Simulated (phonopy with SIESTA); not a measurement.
# WSeS: zone-centre modes as displacements

A single layer of WSeS with a hexagonal cell, 3.3 Å from its lowest to its highest nuclei. The arrows show how the atoms move in three of the vibrations at the zone centre; half a period later all arrows turn round. Modes computed with LDA in SIESTA and phonopy from the forces in 1 × 1 × 1 supercells with displaced atoms.

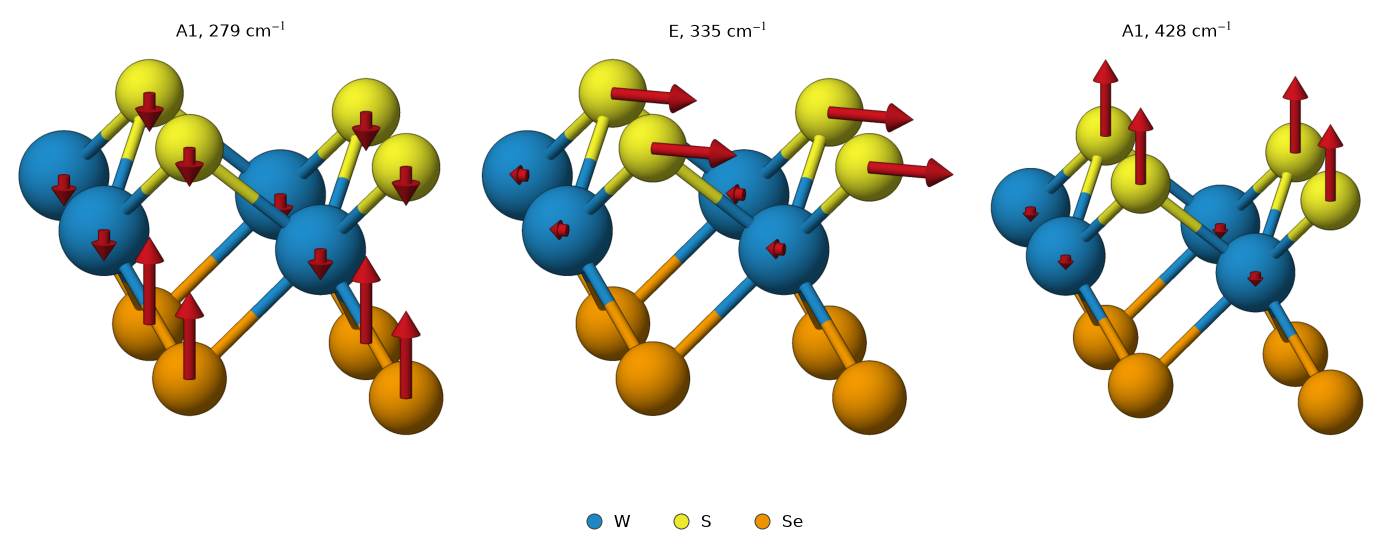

The A1 mode at 279 cm⁻¹: Se has 73 % of the kinetic energy. The E mode at 335 cm⁻¹ is twofold, so the motion can also point elsewhere; in it S has 77 % of the kinetic energy. The A1 mode at 428 cm⁻¹: S has 83 % of the kinetic energy.

Run time: 3 min on 4 threads of Arm Neoverse V1, shared host (SIESTA, forces on displaced supercells, LDA, WSeS, 3 atoms, k-mesh 9×9×1, basis DZP, supercell 1×1×1).
